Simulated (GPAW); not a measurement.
# Electron bands of InBi

A single layer of InBi with a hexagonal cell, 0.8 Å from its lowest to its highest nuclei; a = 4.657 Å in the plane. The bands below were computed with LDA in GPAW (a plane-wave cutoff of 450 eV). Dots are the computed points. Zero is the top of the valence band.

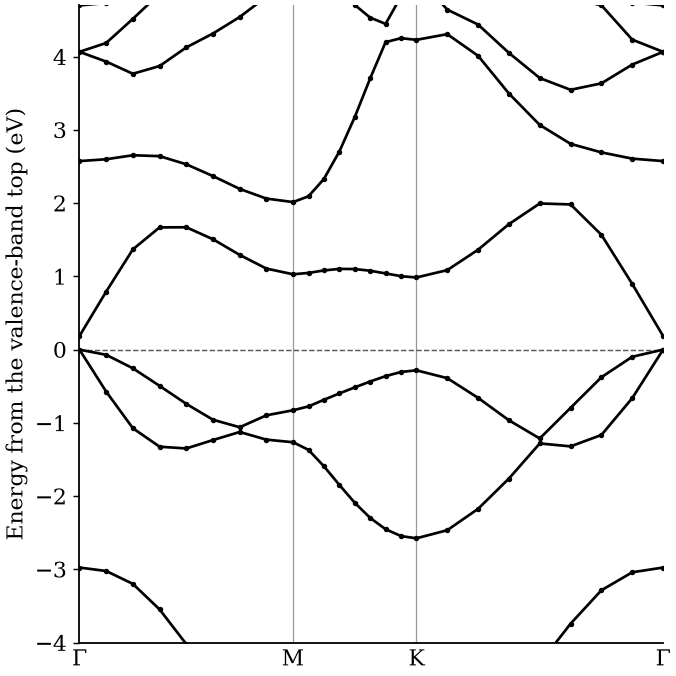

**Where on the path is the highest filled state?** At Γ.

**Where does the lowest empty state lie?** At Γ.

**Is the gap on this path direct, and how large is it?** Direct, 0.19 eV.

Spin–orbit coupling is left out.

Measured cost of this study's runs, whether or not they are used above (GPAW, LDA, InBi, 2 atoms, cutoff 450 eV), all on 4 MPI ranks of Arm Neoverse V2, shared host:

| run | k-mesh | wall time |
| --- | --- | --- |
| SCF | 9×9×1 | 6.5 s |
| bands | – | 9.9 s |

Each time is that of one step. Some steps read the files of earlier runs, which need not all be listed here.
